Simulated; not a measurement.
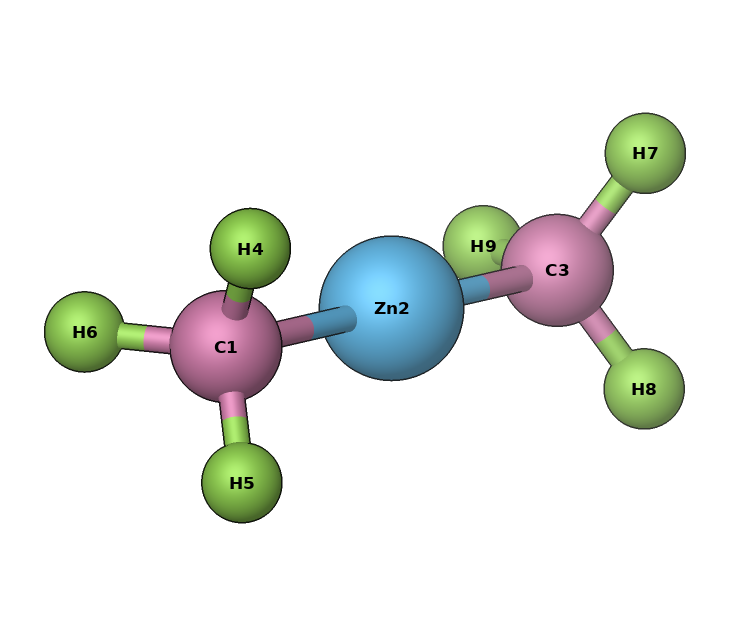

Atoms carry their numbers in the input. The geometry was computed by an optimisation with PBE0-D4/def2-TZVP. No frequency run is at hand to confirm it as a minimum.

What are the angles C1–Zn2–C3, Zn2–C1–H4?

| angle | degrees |
| --- | --- |
| C1–Zn2–C3 | 179.9 |
| Zn2–C1–H4 | 111.2 |

Cost: the PBE0-D4/def2-TZVP relaxation behind this took 11 s (wall time) on one NVIDIA H100 GPU, with 2 threads (processor not recorded). Shared GPU; development build.
